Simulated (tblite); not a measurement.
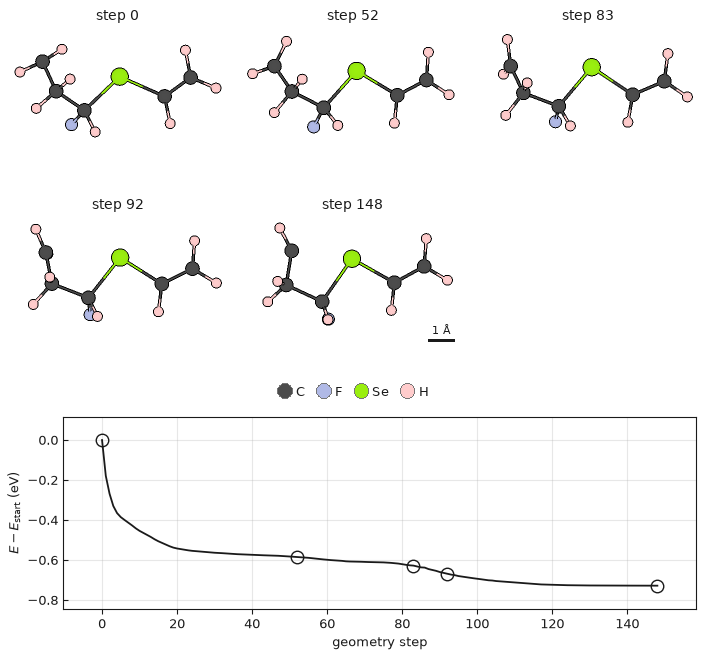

Frames of a relaxation of C₅H₈FSe (multiplicity 2), marked on the history of the run. A ball-and-stick model, seen face on.

All numbers below come from GFN2-xTB geometry optimisation, gas phase in tblite 0.8.0. 

### Describe the path.

The largest move after the best rigid fit is that of an H atom, 1.60 Å. By element the largest moves are H 1.60 Å, Se 1.05 Å, F 1.03 Å, C 0.55 Å. Among the contacts that change: C–Se 3.056 → 2.442 Å, C–Se 1.940 → 2.010 Å, C–H 1.124 → 1.090 Å, C–H 1.111 → 1.080 Å. Bond angles that change, for instance: C–Se–C 108.7° → 95.1°, C–C–H 106.0° → 116.1°, C–C–Se 107.2° → 100.0°. Among other motions, groups turn about C–Se by about 55°, C–Se by about 40°, C–C by about 30°. Over 148 geometry steps the energy falls by 0.728 eV. From step 0 to 52: an H atom moves most (0.62 Å), energy −0.585 eV. From step 52 to 83: an H atom moves most (0.79 Å), energy −0.043 eV. From step 83 to 92: an H atom moves most (0.63 Å), energy −0.041 eV. From step 92 to 148: a C atom moves most (0.42 Å), energy −0.060 eV.

| step | E − E(0), eV |
| --- | --- |
| 0 | 0.0000 |
| 1 | -0.1788 |
| 2 | -0.2682 |
| 3 | -0.3295 |
| 4 | -0.3650 |
| 5 | -0.3854 |
| 6 | -0.3995 |
| 7 | -0.4128 |
| 8 | -0.4266 |
| 9 | -0.4414 |
| 10 | -0.4539 |
| 17 | -0.5225 |
| 25 | -0.5554 |
| 32 | -0.5653 |
| 39 | -0.5725 |
| 46 | -0.5776 |
| 54 | -0.5871 |
| 61 | -0.6000 |
| 68 | -0.6078 |
| 75 | -0.6115 |
| 83 | -0.6275 |
| 90 | -0.6596 |
| 97 | -0.6853 |
| 104 | -0.7020 |
| 112 | -0.7143 |
| 119 | -0.7228 |
| 126 | -0.7262 |
| 133 | -0.7272 |
| 141 | -0.7276 |
| 148 | -0.7278 |

Timing: the GFN2-xTB geometry optimisation behind this (15 atoms in its input) took 0.94 s of wall time on one thread of Arm Neoverse V1, with a peak memory of 0.18 GiB. The host was shared with other jobs.
